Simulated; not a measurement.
# CaTlH3: complex band structure, part 2 of 3

A new crystal, CaTlH3: structure, gap and complex bands. It is built by putting Tl for Rb in the RbCaH3 structure of space group Pm-3m, with the volume rescaled by atomic radii. The parent structure comes from the Materials Project.

r2SCAN DFT, plane waves, PAW files (the session's first sound run).

So far, gap on the k-mesh (eV): step 3 (the bulk crystal and its band edges) 0.936.

The structure was built from a prototype and need not be the compound's stable phase.

**4. Decaying states in the gap**

This step: r2SCAN DFT, plane waves, PAW files; complex bands by layer matching along the plane's normal.

The same crystal is laid in a cell whose first two vectors span the (110) plane (indices of the standard conventional cell, whose axes can be ordered otherwise than in the bulk input). At fixed energy and wavevector in the plane the solver finds all kz, real and complex. A few wavevectors are listed, (0, 0), (-0.5, 0) and (0, -0.5) in units of the plane's reciprocal vectors; the slowest state needn't be among them.

The input, input.yaml:

```yaml
crystal:
  lattice:
    - [4.379775935, 0.0, 0.0]
    - [0.0, 6.193938527, 0.0]
    - [0.0, 3.096969264, 3.096969264]
  atoms:
    - { symbol: Tl, position: [0.0, 0.0, 0.0] }
    - { symbol: Ca, position: [0.5, 0.5, 0.0] }
    - { symbol: H, position: [0.5, 0.0, 0.5] }
    - { symbol: H, position: [0.0, 0.5, 0.0] }
    - { symbol: H, position: [0.5, 0.5, 0.5] }
kpoints:
  mp_grid: { grid: [8, 8, 8] }
scf:
  occupations: { method: fixed }
hamiltonian:
  xc: r2scan
output:
  eigenvalues: true
  transmission:
    leads: [[0, 0]]
    kpoints: [[0.0, 0.0], [-0.5, 0.0], [0.0, -0.5]]
    e_range: [-1.0, 1.94]
    de: 0.06
```

Started as:

```console
$ dft run input.yaml --threads 2 --pin off --max-ram 4096MiB --backend cpu --events-out ev --progress --plain --runs-dir out
```

Numbers of over 12 decimals in the logs are rounded to 6 here.

Output:

```text
[...]
Crystal: 5 atoms, lattice volume = 84.015 Å³
Basis set: ecut = 500 eV, 2103 PW (Γ), exchange–correlation on 128×192×128 points (64 copies of the dense FFT grid, shifted against one another)
Bands: 18, of which v1, the nominal top of the filled ones, is band 13 counted from 1 (12 counted from 0)
Symmetry: 48 space group operations
[...]
k-points: 35 of 512
[...]
SCF iter   1: F=—  HF=-13328.834708 eV  |F-HF|=—  |Δ(HF+E_count)|=         —  Δρ=6.67e-3  dr2=3.26e-2  dr2_τ=9.60e-3  ethr=1.77e-3  ⟨swp⟩=4.3  Hψ=2750  notcnv=0  defer=94
[...]
SCF iter   6: F=-13328.847952 eV  HF=-13328.847952 eV  |F-HF|=5.31e-9  |Δ(HF+E_count)|=   1.58e-7  Δρ=2.38e-6  dr2=5.25e-9  dr2_τ=1.85e-10  ethr=3.69e-10  ⟨swp⟩=6.7  Hψ=3765  notcnv=0
SCF 1 converged in 6 iterations: F = -13328.847952 eV  dr2 = 5.25e-9
[...]
transmission: 5 of 15 steps passed
transmission: 10 of 15 steps passed
transmission: 15 of 15 steps passed
SCF converged after 6 iterations
Free energy (F): -13328.847952 eV
[...]
Internal energy: -13328.847952 eV  (E = F + TS)
E sigma→0 (E₀):  -13328.847952 eV
Fermi energy:    4.229683 eV
[...]
--- Band table (eV; the first three rows and the last of 35) ---
  k-point 0: bands = [... 9 lower, -2.6213, 2.7112, 2.7112, 3.8092, 7.8034, 7.8034, 7.8034, 10.5242, ... 1 higher]
  k-point 1: bands = [... 9 lower, -2.3854, 2.6195, 2.6272, 3.3923, 7.8277, 7.8753, 8.3173, 10.3549, ... 1 higher]
  k-point 2: bands = [... 9 lower, -1.7328, 2.0351, 2.4142, 3.2098, 8.0381, 8.0461, 8.4478, 10.0016, ... 1 higher]
  k-point 34: bands = [... 9 lower, 0.1114, 3.1437, 3.1437, 3.1437, 5.1656, 5.1656, 5.1656, 10.2668, ... 1 higher]
--- Transmission ---
  basis      : 277 plane waves across, 5 finite elements along
  points     : 3, as listed
  energies   : 50 from -1.000000 to 1.940000 eV about the Fermi level, 0.060000 eV apart; the leads are filled to 0.467956 eV, and channels, transmission and decay are at 0.440000 eV
  crystal 0  : Tl1Ca1H3, at the sites [0, 0], period 3.0970 Å: whole cells are its period
    offset         : up to 0.0000 Å between an atom of the period and one for which it stands
    channels       : 0.000000e0 a spin
    conductance    : none, the energies end too early or step too widely for 300 K: set another output.transmission.e_range or a lower de, or, where they end at an eighth of basis.ecutwfc, a higher one
    slowest decay  : 0.1363 /Å at (-0.5000, 0.0000)
```

The job ended after 48 s (2 threads of Arm Neoverse V2, shared host; peak memory 0.88 GiB).

This step gave:

| Item | Value |
| --- | --- |
| free energy | -13328.8480 eV |
| gap on the k-mesh | 0.9359 eV |
| level to which the leads are filled | 0.4680 eV from the Fermi level |
| decay constant at the filling level, zone centre | 0.2355 Å⁻¹ |
| decay constant at the filling level, slowest listed point | 0.1363 Å⁻¹ |

K parallel (0, 0); values up to 1.5 1/Å, a degenerate pair printed once or twice; energies at which all values exceed this have no row. Im kz of the slowest decaying states against energy, zero at the highest filled level on the SCF mesh:

| energy (eV) | decay 1 (Å⁻¹) | decay 2 (Å⁻¹) | decay 3 (Å⁻¹) | decay 4 (Å⁻¹) |
| --- | --- | --- | --- | --- |
| -1.000 | 0.137 | 0.489 | 1.03 | 1.09 |
| -0.520 | 0.325 | 0.597 | 0.988 | 1.06 |
| 0.020 | 0.187 | 0.387 | 0.653 | 0.939 |
| 0.500 | 0.240 | 0.411 | 0.674 | 0.890 |
| 0.980 | 0.264 | 0.420 | 0.676 | 0.836 |
| 1.520 | 0.271 | 0.416 | 0.662 | 0.768 |

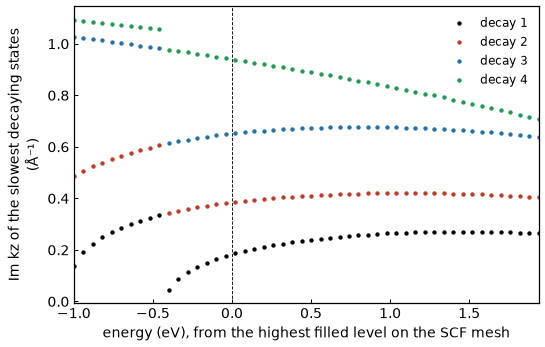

Im kz of the slowest decaying states, plotted against energy.

K parallel (-0.5, 0); values up to 1.5 1/Å, a degenerate pair printed once or twice; energies at which all values exceed this have no row. Table of Im kz of the slowest decaying states by energy, zero at the highest filled level on the SCF mesh:

```
energy (eV)  decay 1 (Å⁻¹)  decay 2 (Å⁻¹)  decay 3 (Å⁻¹)  decay 4 (Å⁻¹)
     -1.000         0.0762         0.0923          0.280          0.659
     -0.520          0.169          0.171          0.577          0.591
      0.020         0.0444          0.168          0.187          0.462
      0.500          0.129          0.155          0.194          0.322
      0.980          0.239          0.601          0.775           1.08
      1.520          0.254          0.565          0.781           1.05
```

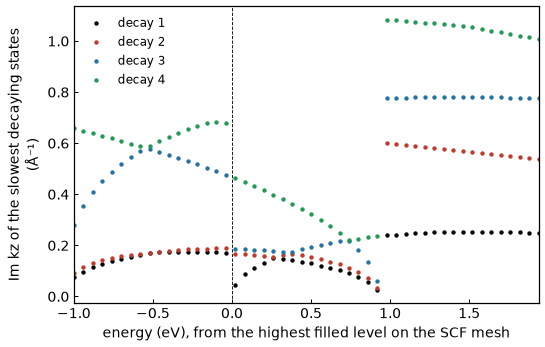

Im kz of the slowest decaying states, plotted against energy.

K parallel (-0.5, 0). The Re kz of states that move upwards by energy, zero at the highest filled level on the SCF mesh:

```
energy (eV)  channel 1 (Å⁻¹)  channel 2 (Å⁻¹)  channel 3 (Å⁻¹)
    -1.0000           -0.432                -                -
    -0.7600           -0.343                -                -
    -0.5200           -0.262                -                -
    -0.2200           -0.156                -                -
     0.0200                -                -                -
     0.2600                -                -                -
     0.5000                -                -                -
     0.7400                -                -                -
     0.9800           -0.970           -0.958           -0.911
     1.2200           -0.898           -0.864           -0.749
     1.5200           -0.842           -0.786           -0.631
     1.7600           -0.804           -0.733           -0.555
```

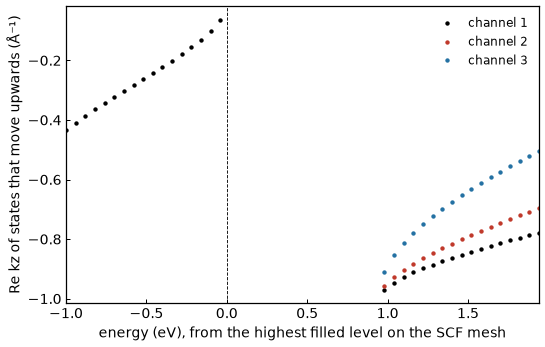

Re kz of states that move upwards against energy.

K parallel (0, -0.5); values up to 1.5 1/Å, a degenerate pair printed once or twice; energies at which all values exceed this have no row. Table of Im kz of the slowest decaying states by energy, zero at the highest filled level on the SCF mesh:

```csv
energy (eV),decay 1 (Å⁻¹),decay 2 (Å⁻¹),decay 3 (Å⁻¹),decay 4 (Å⁻¹)
-1.0000,0.482,1.01,1.12,1.50
-0.7600,0.551,0.994,1.08,-
-0.5200,0.591,0.973,1.05,-
-0.2200,0.622,0.946,1.00,-
0.0200,0.0494,0.640,0.922,0.962
0.2600,0.173,0.654,0.898,0.918
0.5000,0.234,0.668,0.870,0.872
0.7400,0.279,0.688,0.811,0.845
0.9800,0.314,0.728,0.816,1.47
1.2200,0.344,0.704,0.785,1.43
1.5200,0.374,0.671,0.743,1.38
1.7600,0.394,0.642,0.706,1.35
```

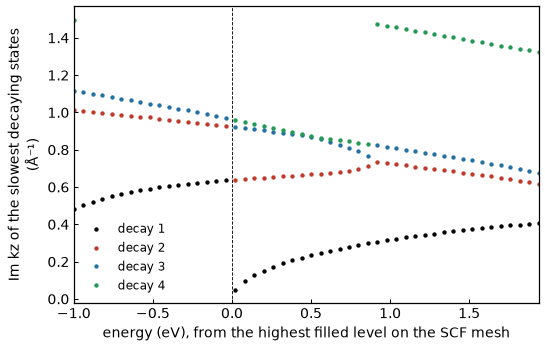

Im kz of the slowest decaying states, plotted against energy.

At the listed wavevectors the last open channel is at -0.04 eV and the next at +0.98 eV on the grid. At +0.44 eV, the grid energy nearest the filling level (the middle of the gap on the SCF mesh), the slowest state at the listed wavevectors decays with κ = 0.136 Å⁻¹, its amplitude falling by e over 7.3 Å. Through 1 nm of this crystal that state's transmission falls by exp(−2 × 0.136 Å⁻¹ × 10 Å) = 0.065.

**5. Decay over the two-dimensional zone**

The listed points could miss the slowest state, so one energy near mid-gap is solved on a mesh of 12×12.

input.yaml: that of step 4 with these lines changed.

```diff
@@ -19,6 +19,2 @@
   eigenvalues: true
-  transmission:
-    leads: [[0, 0]]
-    kpoints: [[0.0, 0.0], [-0.5, 0.0], [0.0, -0.5]]
-    e_range: [-1.0, 1.94]
-    de: 0.06
+  transmission: { leads: [[0, 0]], kmesh: [12, 12], e_range: [0.47, 0.48], de: 0.05 }
```

Output:

```text
[...]
Crystal: 5 atoms, lattice volume = 84.015 Å³
Basis set: ecut = 500 eV, 2103 PW (Γ), exchange–correlation on 128×192×128 points (64 copies of the dense FFT grid, shifted against one another)
Bands: 18, of which v1, the nominal top of the filled ones, is band 13 counted from 1 (12 counted from 0)
Symmetry: 48 space group operations
[...]
k-points: 35 of 512
[...]
SCF iter   1: F=—  HF=-13328.834708 eV  |F-HF|=—  |Δ(HF+E_count)|=         —  Δρ=6.67e-3  dr2=3.26e-2  dr2_τ=9.60e-3  ethr=1.77e-3  ⟨swp⟩=4.3  Hψ=2750  notcnv=0  defer=94
[...]
SCF iter   6: F=-13328.847952 eV  HF=-13328.847952 eV  |F-HF|=5.31e-9  |Δ(HF+E_count)|=   1.58e-7  Δρ=2.38e-6  dr2=5.25e-9  dr2_τ=1.85e-10  ethr=3.69e-10  ⟨swp⟩=6.7  Hψ=3765  notcnv=0
SCF 1 converged in 6 iterations: F = -13328.847952 eV  dr2 = 5.25e-9
[...]
transmission: 40 of 245 steps passed
transmission: 60 of 245 steps passed
[...]
transmission: 245 of 245 steps passed
SCF converged after 6 iterations
Free energy (F): -13328.847952 eV
[...]
Internal energy: -13328.847952 eV  (E = F + TS)
E sigma→0 (E₀):  -13328.847952 eV
Fermi energy:    4.229683 eV
[...]
--- Band table (eV; the first three rows and the last of 35) ---
  k-point 0: bands = [... 9 lower, -2.6213, 2.7112, 2.7112, 3.8092, 7.8034, 7.8034, 7.8034, 10.5242, ... 1 higher]
  k-point 1: bands = [... 9 lower, -2.3854, 2.6195, 2.6272, 3.3923, 7.8277, 7.8753, 8.3173, 10.3549, ... 1 higher]
  k-point 2: bands = [... 9 lower, -1.7328, 2.0351, 2.4142, 3.2098, 8.0381, 8.0461, 8.4478, 10.0016, ... 1 higher]
  k-point 34: bands = [... 9 lower, 0.1114, 3.1437, 3.1437, 3.1437, 5.1656, 5.1656, 5.1656, 10.2668, ... 1 higher]
--- Transmission ---
  basis      : 277 plane waves across, 5 finite elements along
  points     : 49, standing for a mesh of 12 x 12
  energies   : 1 from 0.470000 to 0.470000 eV about the Fermi level; the leads are filled to 0.467956 eV, and channels, transmission and decay are at 0.470000 eV
  crystal 0  : Tl1Ca1H3, at the sites [0, 0], period 3.0970 Å: whole cells are its period
[...]
channels       : 0.000000e0 a spin
    conductance    : none, crystal 0 has no channel at the energies, or these end too early or step too widely for 300 K: set another output.transmission.e_range or a lower de, or, where they end at an eighth of basis.ecutwfc, a higher one
    slowest decay  : 0.1328 /Å at (0.5000, 0.0000)
```

It took 92 s on 2 threads; peak memory 0.89 GiB.

This step gave:

```
least decay constant on the mesh : 0.1328 Å⁻¹
```

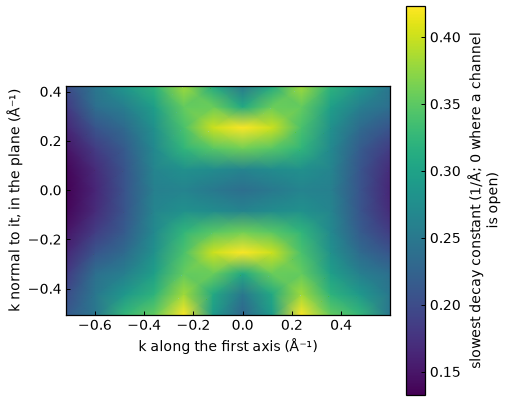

Slowest decay constant (1/Å; 0 where a channel is open) over k1 and k2. At 0.4700 eV from the Fermi level.

The least value on the mesh is 0.133 Å⁻¹ at +0.47 eV. At that energy the listed points give about 0.133 Å⁻¹ by interpolation, so the mesh holds no clearly slower state.

**6. Band edges at another level, cutoff 1260 eV**

This step: r2SCAN DFT, plane waves, norm-conserving files.

The edges again with norm-conserving files, at the same atoms. Against that run the cutoff is 1260 eV against 500.

The input, input.yaml:

```yaml
crystal:
  lattice:
    - [4.379775935, 0.0, 0.0]
    - [0.0, 4.379775935, 0.0]
    - [0.0, 0.0, 4.379775935]
  atoms:
    - { symbol: Tl, position: [0.0, 0.0, 0.0] }
    - { symbol: Ca, position: [0.5, 0.5, 0.5] }
    - { symbol: H, position: [0.5, 0.0, 0.5] }
    - { symbol: H, position: [0.5, 0.5, 0.0] }
    - { symbol: H, position: [0.0, 0.5, 0.5] }
kpoints:
  mp_grid: { grid: [6, 6, 6] }
  band_path: { path: [VBM, CBM], npoints: 30 }
scf:
  occupations: { method: fixed }
hamiltonian:
  xc: r2scan
  pseudopotentials: { kind: nc }
output:
  eigenvalues: true
```

Output:

```text
[...]
Crystal: 5 atoms, lattice volume = 84.015 Å³
Basis set: ecut = 1260 eV, 8409 PW (Γ)
Bands: 18, of which v1, the nominal top of the filled ones, is band 13 counted from 1 (12 counted from 0)
Symmetry: 48 space group operations
[...]
k-points: 20 of 216
[...]
SCF iter   1: F=—  HF=-3097.592012 eV  |F-HF|=—  |Δ(HF+E_count)|=         —  Δρ=6.42e-2  dr2=5.68e0  dr2_τ=3.95e-1  ethr=3.10e-3  ⟨swp⟩=16.7  Hψ=3326  notcnv=0  defer=64
[...]
SCF iter   8: F=-3095.590000 eV  HF=-3095.590000 eV  |F-HF|=3.98e-8  |Δ(HF+E_count)|=   3.40e-7  Δρ=4.02e-6  dr2=8.73e-9  dr2_τ=1.15e-8  ethr=3.85e-10  ⟨swp⟩=32.7  Hψ=6608  notcnv=0
SCF 1 converged in 8 iterations: F = -3095.590000 eV  dr2 = 8.73e-9
[...]
SCF converged after 8 iterations
Free energy (F): -3095.590000 eV
[...]
Internal energy: -3095.590000 eV  (E = F + TS)
E sigma→0 (E₀):  -3095.590000 eV
Fermi energy:    4.386808 eV
[...]
--- Band table (eV; the first three rows and the last of 20) ---
  k-point 0: bands = [... 9 lower, -2.4632, 2.8717, 2.8717, 3.9651, 7.9664, 7.9664, 7.9664, 10.6817, ... 1 higher]
  k-point 1: bands = [... 9 lower, -2.2537, 2.5631, 2.8898, 3.7402, 7.9669, 7.9669, 8.5509, 10.6902, ... 1 higher]
  k-point 2: bands = [... 9 lower, -1.6823, 1.3844, 2.9271, 4.0885, 7.9461, 7.9461, 9.3705, 10.7076, ... 1 higher]
  k-point 19: bands = [... 9 lower, 0.2657, 3.3027, 3.3027, 3.3027, 5.3286, 5.3286, 5.3286, 10.4271, ... 1 higher]
```

The job ended after 28 s (2 threads; peak memory 0.55 GiB; 56 s of CPU time).

This step gave:

```yaml
free_energy: -3095.5900 eV
fermi_energy: 4.387 eV
gap_on_the_k_mesh: 0.9418 eV
gap_on_path: 0.9418 eV, by band count; negative where bands overlap
direct_gap_on_path: 2.026 eV
```

Electronic bands along the path, in eV, zero at the Fermi level (highest filled level under fixed occupations); v1 is the highest filled band, c1 the lowest empty one:

```csv
point,v4,v3,v2,v1,c1,c2,c3,c4
VBM,-5.58,-3.78,-1.44,0.00,3.54,3.54,5.27,6.33
CBM,-4.12,-1.08,-1.08,-1.08,0.94,0.94,0.94,6.04
```

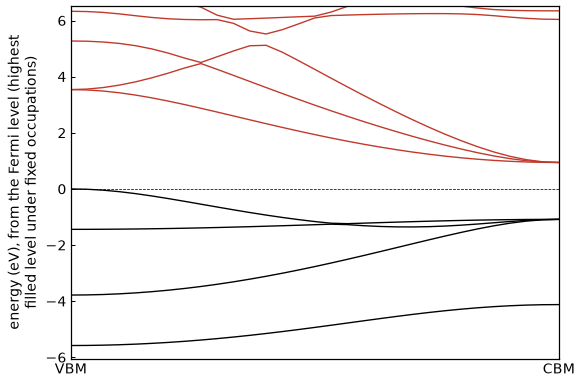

Electronic bands along the path; lines of filled and empty bands in two colours.

The searched edges give 0.942 eV, as on the mesh.

(Part 2 of 3 ends here.)

[Logs are printed without paths, hosts, clocks, repeated set-up lines and the standing remarks that a program may print on its own settings, such as how far it seeks lower states.]

[Hosts, paths, dates, database ids (printed as entryN), source tags and the programs' standing remarks are cut or masked in the printed files.]

[New means built here by substitution; the compound itself may be known and measured.]
